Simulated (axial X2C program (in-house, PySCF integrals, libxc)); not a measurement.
# ReC: relativistic diatomic calculation

ReC, single determinant with Ω = 3/2. Computed at this level: PBE0, two-component X2C with atomic mean-field Coulomb and Gaunt terms, Re dyall-cv3z, C dyall-v3z (cores contracted) (axial X2C program (in-house, PySCF integrals, libxc)).

## Input file
```
{"zs": [75, 6], "q": 0, "bas": ["dyall-cv3z", "dyall-v3z"], "levels": ["PBE0", "HF", "r2SCAN"], "cc": true, "r0": 1.86, "thr": -2.0, "nmax": 90, "npts": 10, "nst": 2, "ntry": 6}
```

The line is the task of a batch: nuclear charges, charge, bases, the levels to run, a first guess of the distance and further settings. This report covers PBE0 with spin-orbit coupling. The log is that of the reference distance 1.688 Å, started from orbitals converged before.

The run was one of a batch that the task file lists, launched with:
```bash
python <driver script> task.json out
```

## Log
```
two-component X2C + atomic mean field  PBE0
basis functions 227  fitting functions 1148  grid points 5075
iter        total energy     max residual
   1     -16730.873426574     4.91e-05
   2     -16730.873426598     2.57e-05
   3     -16730.873426611     2.72e-05
   4     -16730.873426615     2.16e-05
   5     -16730.873426618     4.22e-06
converged
one-electron -23215.85391269  Coulomb 6700.42765921  exact exchange -84.08557703  xc functional -257.74148174  nuclear repulsion 141.07212376  atomic mean-field constant -14.69223813
```

## The points of the curve

| R (Å) | E (hartree) | dipole (D; origin at the first atom, positive when the second is positive) | highest filled (eV) | lowest empty (eV) |
| --- | --- | --- | --- | --- |
| 1.587 | −16730.864370 | −3.43 | −6.35 | −3.07 |
| 1.637 | −16730.871647 | −3.57 | −6.42 | −3.10 |
| 1.688 | −16730.873427 | −3.67 | −6.47 | −3.10 |
| 1.747 | −16730.870384 | −3.74 | −6.53 | −3.10 |
| 1.806 | −16730.863492 | −3.77 | −6.57 | −3.08 |

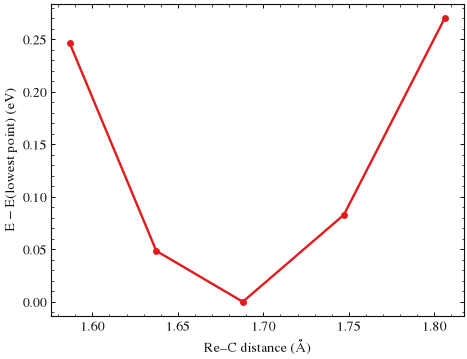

Energy at 5 bond lengths, for one set of occupations held fixed; the line joins the points. A polynomial of degree 3 through 5 points gives rₑ = 1.682 Å, ωₑ = 1038 cm⁻¹ and Bₑ = 0.5284 cm⁻¹. The minimum lies 5.66 eV below Re + C, each computed as one determinant at the same level.

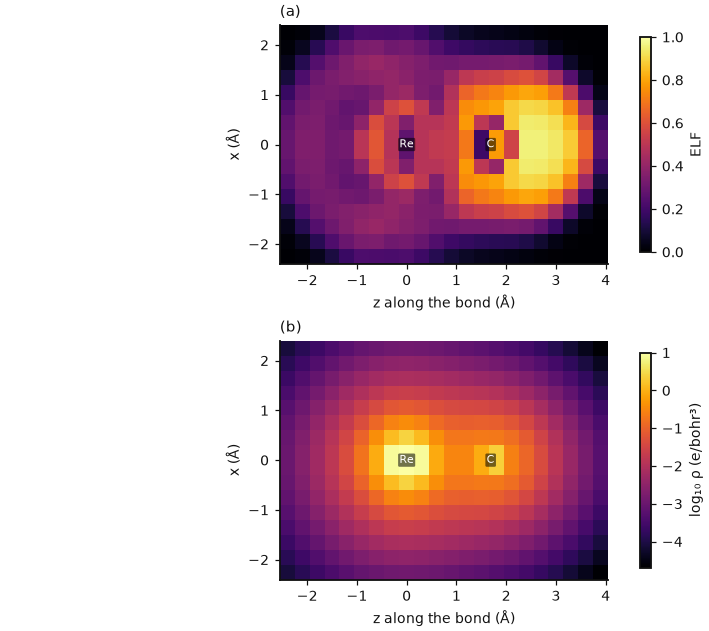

(a) electron localisation function; (b) electron density on a logarithmic scale, in a plane that holds the axis, at 1.69 Å, on points 0.3 Å apart (one half computed, the other mirrored); the structure near the nuclei is finer than these points.

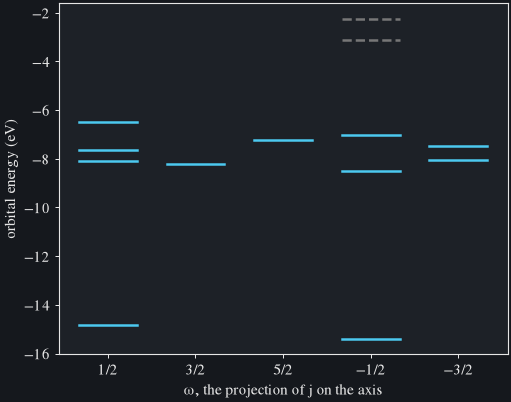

Orbital energies near the frontier at 1.69 Å, filled (solid) and empty (dashed). The highest filled spinor (1/2; 37 % C p, 33 % Re s) lies at −6.47 eV, the lowest empty one (−1/2; 63 % Re s, 15 % Re d) at −3.10 eV.

## Results in brief

```tsv
quantity	value
outcome	converged
bond length rₑ	1.682 Å
ωₑ	1038 cm⁻¹
energy at the minimum	−16730.87345 hartree
depth below the fragments	5.66 eV
hardware	1 thread of Arm Neoverse V1, 24 GiB of memory available, shared host
wall time	23 s
peak memory	0.75 GiB
```

## Remarks

Limits: 5 of the 10 points asked for were kept.
